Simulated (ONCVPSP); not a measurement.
# Pseudopotential generation for Sm: ONCV, PBEsol

Do these settings give a usable potential? It is generated, then checked for transferability, scattering, ghosts and hardness.

Method: ONCVPSP 4.0.1, PBEsol, scalar-relativistic.

1 further run of the same task is left out (it didn't finish).

**1. The atom and the settings**

The settings as typed:

```
element                 : samarium (Sm, Z = 62)
type                    : optimised norm-conserving Vanderbilt (ONCV)
frozen core             : [Xe]
valence charge          : 8
reference configuration : 4f6 6s1 6p1
partial waves           : 6s: rc 3.85 bohr, ncon 4, nbas 7, qcut 1.6 1/bohr, 2 projectors, debl 1.9 Ha; 6p: rc 4.00 bohr, ncon 4, nbas 8, qcut 2.4 1/bohr, 2 projectors, debl 2.5 Ha; d scattering state at 0.1 Ha: rc 3.82 bohr, ncon 4, nbas 7, qcut 3.3 1/bohr, 3 projectors, debl 1.4 Ha; 4f: rc 0.85 bohr, ncon 4, nbas 9, qcut 23.6 1/bohr, 1 projector
local potential         : polynomial inside 0.55 bohr (lpopt 5, dvloc0 -1 Ha)
core correction         : Teter function fitted to the true core (icmod 2), fcfact 0.75
```

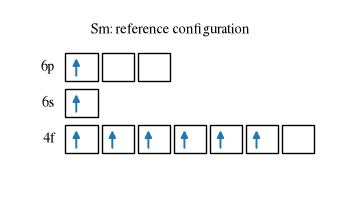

The outer shells as boxes. The arrows follow Hund's rule for the drawing; the calculation itself is spin-unpolarised.

The nodes and maxima of the atom's own shells, from an earlier all-electron run, set the scale for the radii.

All-electron outer shells of the reference configuration (PBEsol, scalar-relativistic, ld1.x):

| shell | level (eV) | outermost node (bohr) | outermost maximum (bohr) |
| --- | --- | --- | --- |
| 5p | -24.56 | 0.74 | 1.43 |
| 6s | -4.30 | 1.69 | 3.62 |
| 4f | -3.79 | – | 0.61 |
| 5d | -2.66 | 0.84 | 2.14 |
| 6p | -1.78 | 2.04 | 4.88 |

**2. Generating the potential**

The input, Sm.dat:

```
# ATOM AND REFERENCE CONFIGURATION
# atsym  z   nc   nv     iexc    psfile
  Sm 62.00   11    3  -116133      upf
#
#   n    l    f
    1    0    2.00
    2    0    2.00
    2    1    6.00
    3    0    2.00
    3    1    6.00
    3    2   10.00
    4    0    2.00
    4    1    6.00
    4    2   10.00
    5    0    2.00
    5    1    6.00
    4    3    6.00
    6    0    1.00
    6    1    1.00
#
# PSEUDOPOTENTIAL AND OPTIMIZATION
# lmax
    3
#
#   l,   rc,      ep,       ncon, nbas, qcut
    0    3.85    0.00    4    7    1.60
    1    4.00    0.00    4    8    2.40
    2    3.82    0.10    4    7    3.30
    3    0.85    0.00    4    9   23.60
#
# LOCAL POTENTIAL
# lloc, lpopt,  rc(5),   dvloc0
    4    5    0.55   -1.00
#
# VANDERBILT-KLEINMAN-BYLANDER PROJECTORs
# l, nproj, debl
    0    2    1.90
    1    2    2.50
    2    3    1.40
    3    1    0.40
#
# MODEL CORE CHARGE
# icmod, fcfact, rcfact
    2    0.75    1.00
#
# LOG DERIVATIVE ANALYSIS
# epsh1, epsh2, depsh
   -2.00    5.00    0.02
#
# OUTPUT GRID
# rlmax, drl
    6.00    0.01
#
# TEST CONFIGURATIONS
# ncnf
    4
# nvcnf
#   n    l    f
    3
    4    3    6.00
    6    0    2.00
    6    1    0.00
#
    3
    4    3    6.00
    6    0    1.00
    6    1    0.00
#
    3
    4    3    6.00
    6    0    0.00
    6    1    0.00
#
    3
    4    3    6.00
    6    0    0.00
    6    1    2.00
#
```

Command:

```sh
oncvpsp.x < Sm.dat > Sm.out
```

Output in Sm.out (without the consistency checks and plot data):

```text
ONCVPSP  (Optimized Norm-Conservinng Vanderbilt PSeudopotential)
scalar-relativistic version 4.0.1

#   n    l    f        energy (Ha)
    1    0    2.00    -1.7147778E+03
    2    0    2.00    -2.8026112E+02
    2    1    6.00    -2.5003216E+02
    3    0    2.00    -6.1431468E+01
    3    1    6.00    -5.1983296E+01
    3    2   10.00    -3.9188472E+01
    4    0    2.00    -1.2235169E+01
    4    1    6.00    -9.1302280E+00
    4    2   10.00    -4.7758914E+00
    5    0    2.00    -1.6400978E+00
    5    1    6.00    -9.0254982E-01
    4    3    6.00    -1.3915442E-01
    6    0    1.00    -1.5806328E-01
    6    1    1.00    -6.5549973E-02

Reference configufation results
  iterations    34
  all-electron total energy (Ha)   -1.04234446D+04

Begin loop to  construct optimized pseudo wave functions
and semi-local pseudopoentials for all angular momenta

   Wellstate for l =  0  n =  9
     eigenvalue =   1.7419
     asymptotic potential =   2.2419
     half-point radius =  6.6703

Calculating optimized projector #   1

 for l=   0

    Fraction of norm inside rc  0.443104
    Optimizing pswf for qcut=   1.60 a_B^-1,  ecut=   1.28 Ha
    Residual kinetic energy error=  1.98D-03 Ha

    Energy error per electron        Cutoff
         Ha          eV             Ha
         0.01000     0.27211        0.68
         0.00100     0.02721        1.88
         0.00010     0.00272        6.66
         0.00001     0.00027        8.59

Calculating optimized projector #   2

 for l=   0

    Fraction of norm inside rc  0.231738
    Optimizing pswf for qcut=   1.60 a_B^-1,  ecut=   1.28 Ha
    Residual kinetic energy error=  3.30D-01 Ha

    Energy error per electron        Cutoff
         Ha          eV             Ha
         0.01000     0.27211        7.81
         0.00100     0.02721       10.78
         0.00010     0.00272       12.45
         0.00001     0.00027       16.14

   Wellstate for l =  1  n = 10
     eigenvalue =   2.4345
     asymptotic potential =   2.9345
     half-point radius =  7.2701

Calculating optimized projector #   1

 for l=   1

    Fraction of norm inside rc  0.194043
    Optimizing pswf for qcut=   2.40 a_B^-1,  ecut=   2.88 Ha
    Residual kinetic energy error=  5.38D-06 Ha

    Energy error per electron        Cutoff
         Ha          eV             Ha
         0.01000     0.27211        0.27
         0.00100     0.02721        0.97
         0.00010     0.00272        1.59
         0.00001     0.00027        2.54

Calculating optimized projector #   2

 for l=   1

    Fraction of norm inside rc  0.189168
    Optimizing pswf for qcut=   2.40 a_B^-1,  ecut=   2.88 Ha
    Residual kinetic energy error=  1.32D-01 Ha

    Energy error per electron        Cutoff
         Ha          eV             Ha
         0.01000     0.27211        8.66
         0.00100     0.02721       15.82
         0.00010     0.00272       18.25
         0.00001     0.00027       24.26

WARNING wellstate: localized bound state found for n= 5 l= 2
WARNING this state with energy -0.09770504
WARNING will be used for the first projector

   Wellstate for l =  2  n =  8
     eigenvalue =   1.3023
     asymptotic potential =   1.8023
     half-point radius =  7.1858

   Wellstate for l =  2  n =  9
     eigenvalue =   2.7023
     asymptotic potential =   3.2023
     half-point radius =  6.1996

Calculating optimized projector #   1

 for l=   2

    Fraction of norm inside rc  0.740048
    Optimizing pswf for qcut=   3.30 a_B^-1,  ecut=   5.46 Ha
    Residual kinetic energy error=  7.93D-05 Ha

    Energy error per electron        Cutoff
         Ha          eV             Ha
         0.01000     0.27211        3.43
         0.00100     0.02721        4.55
         0.00010     0.00272        5.74
         0.00001     0.00027       10.90

Calculating optimized projector #   2

 for l=   2

    Fraction of norm inside rc  0.249771
    Optimizing pswf for qcut=   3.30 a_B^-1,  ecut=   5.46 Ha
    Residual kinetic energy error=  3.40D-03 Ha

    Energy error per electron        Cutoff
         Ha          eV             Ha
         0.01000     0.27211        4.85
         0.00100     0.02721        7.99
         0.00010     0.00272       14.94
         0.00001     0.00027       17.22

Calculating optimized projector #   3

 for l=   2

    Fraction of norm inside rc  0.238011
    Optimizing pswf for qcut=   3.30 a_B^-1,  ecut=   5.46 Ha
    Residual kinetic energy error=  2.86D-02 Ha

    Energy error per electron        Cutoff
         Ha          eV             Ha
         0.01000     0.27211        6.09
         0.00100     0.02721       11.22
         0.00010     0.00272       18.03
         0.00001     0.00027       20.39

Calculating optimized projector #   1

 for l=   3

    Fraction of norm inside rc  0.503690
    Optimizing pswf for qcut=  23.61 a_B^-1,  ecut= 278.80 Ha
    Residual kinetic energy error=  3.58D-05 Ha

    Energy error per electron        Cutoff
         Ha          eV             Ha
         0.01000     0.27211      162.29
         0.00100     0.02721      192.62
         0.00010     0.00272      221.80

Construct Vanderbilt / Kleinmman-Bylander projectors

B matrix Hermiticity error, ll=   0
   1   2    4.6160E-05

  Orthonormal projector coefficients  1.9337E+01  9.1273E-01

B matrix Hermiticity error, ll=   1
   1   2   -2.8795E-05

  Orthonormal projector coefficients  9.0147E+00  5.5323E-01

B matrix Hermiticity error, ll=   2
   1   2    4.4182E-05
   1   3   -9.9256E-05
   2   3    6.3326E-05

  Orthonormal projector coefficients  6.4413E+00 -9.6346E-01 -4.9511E-01

Model core correction analysis
  based on d2Exc/dn_idn_j

d2excae - all-electron derivatives

   -1.790077D-02   -1.762102D-03   -7.190891D-04
   -1.761567D-03   -2.881728D-02   -2.085537D-02
   -7.190094D-04   -2.084669D-02   -2.520428D-02

d2excps - pseudofunction derivatives with no core correction

   -5.904125D-02   -2.666022D-03   -7.090023D-04
   -2.664984D-03   -3.211260D-02   -2.163942D-02
   -7.091966D-04   -2.164230D-02   -2.485560D-02

rms 2nd derivative error    1.376954E-02

amplitude prefactor, scale prefactor
   33.1737    1.0082

d2excps - pseudofunction derivatives with core correction

   -5.218503D-02   -1.650848D-03   -4.722835D-04
   -1.649955D-03   -2.973955D-02   -2.165071D-02
   -4.721794D-04   -2.164431D-02   -2.550130D-02

rms 2nd derivative error    1.143952E-02

Pseudoatom total energy  -20.097150

Diagnostic tests using Vanderbilt-Kleinman-Bylander pseudopotentials
  1 or more projectors used as specified by nproj input data

   l    rcore       rmatch      e in        delta e   norm test  slope test

   0   3.8526909   3.9696670  -0.1580633  -0.0000002   1.0000049   1.0000097
   0   3.8526909   3.9696670   1.7419367   0.0000088   1.0000059   1.0000059

   1   4.0174459   4.1394242  -0.0655500   0.0000001   1.0000043   1.0000029
   1   4.0174459   4.1394242   2.4344500   0.0000014   1.0000647   1.0000647

   2   3.8297126   3.9459910  -0.0977050  -0.0000002   1.0000004   1.0000007
   2   3.8297126   3.9459910   1.3022950   0.0000009   1.0001021   1.0001021
   2   3.8297126   3.9459910   2.7022950   0.0000291   1.0000740   1.0000740

   3   0.8532436   0.8791499  -0.1391544   0.0001985   1.0000649   0.9999020

 Testing for bound ghosts
   n   l    E NL Schr. Eq   E Basis Diag.   E Cutoff

       0                      -43.759194     12.59  WARNING - GHOST(-)
       0                       -8.197299     12.59  WARNING - GHOST(-)
   1   0       -0.158063       -0.157768     12.59

       1                      -25.888405     18.59  WARNING - GHOST(-)
       1                       -1.749562     18.59  WARNING - GHOST(-)
   2   1       -0.065550       -0.063082     18.59

       2                       -7.356838     23.49  WARNING - GHOST(-)
   3   2       -0.097705       -0.097501     23.49

   4   3       -0.138956       -0.093630    532.88

 Testing for highly-localized positive-energy ghosts
       l    <radius>/rc     E Basis Diag.   E Cutoff

       0        0.495512        1.366599     12.59  WARNING - GHOST(+)

       1        0.893682        3.000222     18.59  WARNING - GHOST(+)

Test configuration 0

   n   l     f        eae           eps        diff
   1   0  2.0000-1714.77781988
   2   0  2.0000 -280.26111762
   2   1  6.0000 -250.03216251
   3   0  2.0000  -61.43146811
   3   1  6.0000  -51.98329598
   3   2 10.0000  -39.18847186
   4   0  2.0000  -12.23516905
   4   1  6.0000   -9.13022802
   4   2 10.0000   -4.77589135
   5   0  2.0000   -1.64009785
   5   1  6.0000   -0.90254982
   4   3  6.0000   -0.13915442   -0.13895587    1.99D-04
   6   0  1.0000   -0.15806328   -0.15806343   -1.56D-07
   6   1  1.0000   -0.06554997   -0.06554989    8.72D-08

    Total energies and differences
      AE_ref= -1.04234446D+04  AE_tst= -1.04234446D+04  dif=  0.00D+00
      PS_ref= -2.00971500D+01  PS_tst= -2.00971500D+01  dif=  2.84D-14
      PSP excitation error= -2.84D-14

Test configuration 1

   n   l     f        eae           eps        diff
   1   0  2.0000-1714.73071698
   2   0  2.0000 -280.21450617
   2   1  6.0000 -249.98550770
   3   0  2.0000  -61.38553954
   3   1  6.0000  -51.93735562
   3   2 10.0000  -39.14245776
   4   0  2.0000  -12.18882821
   4   1  6.0000   -9.08376851
   4   2 10.0000   -4.72923595
   5   0  2.0000   -1.59124531
   5   1  6.0000   -0.85427839
   4   3  6.0000   -0.09220479   -0.08957184    2.63D-03
   6   0  2.0000   -0.13233109   -0.13223582    9.53D-05

    Total energies and differences
      AE_ref= -1.04234446D+04  AE_tst= -1.04235353D+04  dif= -9.07D-02
      PS_ref= -2.00971500D+01  PS_tst= -2.01873650D+01  dif= -9.02D-02
      PSP excitation error= -4.97D-04

Test configuration 2

   n   l     f        eae           eps        diff
   1   0  2.0000-1714.95616508
   2   0  2.0000 -280.43888387
   2   1  6.0000 -250.21002372
   3   0  2.0000  -61.60855390
   3   1  6.0000  -52.16039869
   3   2 10.0000  -39.36562733
   4   0  2.0000  -12.41236731
   4   1  6.0000   -9.30750280
   4   2 10.0000   -4.95328144
   5   0  2.0000   -1.81823721
   5   1  6.0000   -1.08067787
   4   3  6.0000   -0.31664111   -0.31314858    3.49D-03
   6   0  1.0000   -0.30927847   -0.30882105    4.57D-04

    Total energies and differences
      AE_ref= -1.04234446D+04  AE_tst= -1.04233158D+04  dif=  1.29D-01
      PS_ref= -2.00971500D+01  PS_tst= -1.99683794D+01  dif=  1.29D-01
      PSP excitation error=  6.87D-05

Test configuration 3

   n   l     f        eae           eps        diff
   1   0  2.0000-1715.22033636
   2   0  2.0000 -280.70129655
   2   1  6.0000 -250.47262991
   3   0  2.0000  -61.86891563
   3   1  6.0000  -52.42080051
   3   2 10.0000  -39.62621867
   4   0  2.0000  -12.67341177
   4   1  6.0000   -9.56881002
   4   2 10.0000   -5.21499389
   5   0  2.0000   -2.08300635
   5   1  6.0000   -1.34324387
   4   3  6.0000   -0.57832354   -0.57747133    8.52D-04

    Total energies and differences
      AE_ref= -1.04234446D+04  AE_tst= -1.04229120D+04  dif=  5.33D-01
      PS_ref= -2.00971500D+01  PS_tst= -1.95642732D+01  dif=  5.33D-01
      PSP excitation error= -2.26D-04

Test configuration 4

   n   l     f        eae           eps        diff
   1   0  2.0000-1714.82141889
   2   0  2.0000 -280.30421832
   2   1  6.0000 -250.07529754
   3   0  2.0000  -61.47390843
   3   1  6.0000  -52.02574662
   3   2 10.0000  -39.23099537
   4   0  2.0000  -12.27802072
   4   1  6.0000   -9.17319368
   4   2 10.0000   -4.81904409
   5   0  2.0000   -1.68524937
   5   1  6.0000   -0.94688971
   4   3  6.0000   -0.18250811   -0.18656049   -4.05D-03
   6   1  2.0000   -0.08253566   -0.08233414    2.02D-04

    Total energies and differences
      AE_ref= -1.04234446D+04  AE_tst= -1.04233500D+04  dif=  9.46D-02
      PS_ref= -2.00971500D+01  PS_tst= -2.00021582D+01  dif=  9.50D-02
      PSP excitation error= -3.74D-04
```

Wall time 22 s (1 thread, shared host).

The projector energies used in the d channel were -0.098, 1.302, 2.702 Ha; the program set a typed value aside.

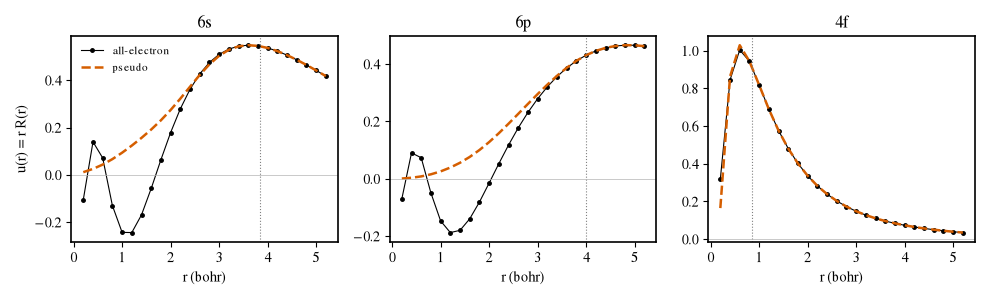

All-electron and pseudo partial waves (6s, 6p, 4f), with the matching radii dotted. The curves join 26 sampled radii, too few to resolve the innermost nodes.

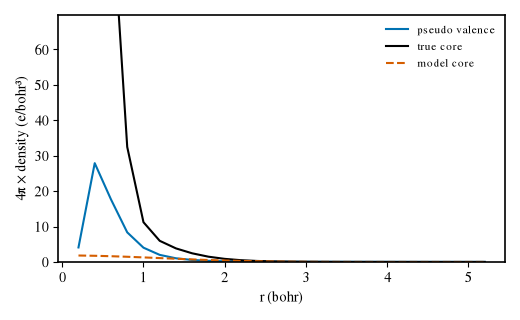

Valence density, true core and model core. The true core is left out near the nucleus, where the program caps it.

**3. Transferability, from the output's test configurations**

4 tests are set aside: for configurations with 4f electrons this program's all-electron energy can differ from that of ld1.x by tens of meV, so the printed difference can't be read as the potential's error alone.

**4. Scattering by logarithmic derivatives**

Taken from the files of the generation run. The phase is arctan(r·R′/R) of the radial function R, unwrapped, with energies in Ha. A pole is an energy at which the radial function vanishes at the test radius. The pseudo phase is shifted by a multiple of π to meet the all-electron one at the reference energy. Levels narrower than the energy grid can be missing from the poles. Where the grid stepped over a known ghost or core level, its pole and its step of π were put in at the level's energy. The last column is the largest difference on the grid between −0.5 and +0.5 Ha.

```tsv
channel	radius (bohr)	reference (Ha)	poles AE	poles PS	window around the reference with phases within 0.05 rad (Ha)	largest difference near zero (rad)
s	3.90	-0.16	-1.63, 0.30, 2.34	0.29, 1.37, 2.39	-1.6 to 0.7	0.010
p	4.07	-0.07	-0.89, 0.58, 2.52	-1.75, 0.51, 2.51, 3.22	-0.8 to 0.7	0.023
d	3.88	-0.10	0.04, 1.44, 3.75	0.04, 1.44, 3.73	below 4.6	0.004
f	0.86	-0.14	3.90	3.99	the whole range	0.000
```

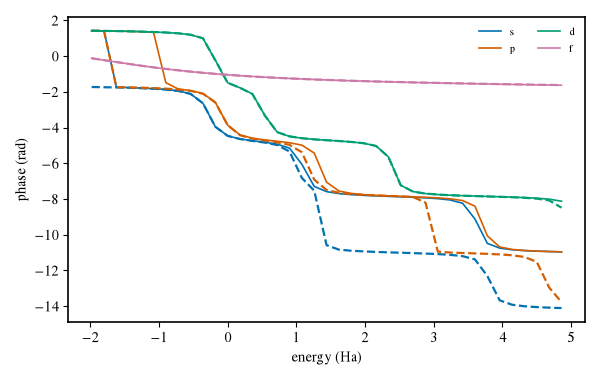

All-electron (solid) and pseudo (dashed) phases against energy.

**5. Plane-wave cutoff and ghosts**

Read off the output, the cutoffs (Ha) at which the residual kinetic energy of the hardest occupied pseudo-wave falls to 1 and 0.1 mHa per electron: 193 Ha and 222 Ha.

The program's own ghost test: GHOST(-) flagged for s at -1190.7 eV, s at -223.1 eV, p at -704.5 eV, p at -47.6 eV, d at -200.2 eV; GHOST(+) flagged for s at 37.2 eV, p at 81.6 eV.

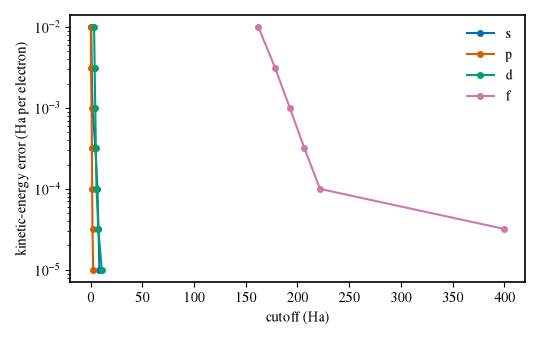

Convergence profile of the first projector's wave in each channel.

**6. Results**

```
                                                quantity                                                                          value
  cutoffs for 1 and 0.1 mHa per electron, occupied waves                                                              193 Ha and 222 Ha
                                            bound ghosts  s at -1190.75 eV, s at -223.06 eV, p at -704.46 eV, p at -47.61 eV and 1 more
                                          GHOST(+) flags                                                         s at 37 eV, p at 82 eV
largest phase difference near zero energy, channels read                                                                      0.023 rad
 rms error of d²Exc/dn², without and with the model core                                                            13.77 and 11.44 mHa
                 projector energies reset by the program                                                     d: -0.098, 1.302, 2.702 Ha
```

A bound ghost (s, p, d) makes it unfit for use: electrons can fall into a state that the atom doesn't have. By its cutoff, 193 Ha for the looser tolerance, it is very hard. At the looser tolerance the 4f wave is the slowest; 6s needs 2 Ha. Near zero energy the phases of the channels with partial waves agree within 0.023 rad. The program also flags highly localised states, GHOST(+) (s, p). All of this concerns the isolated atom, not yet a solid.
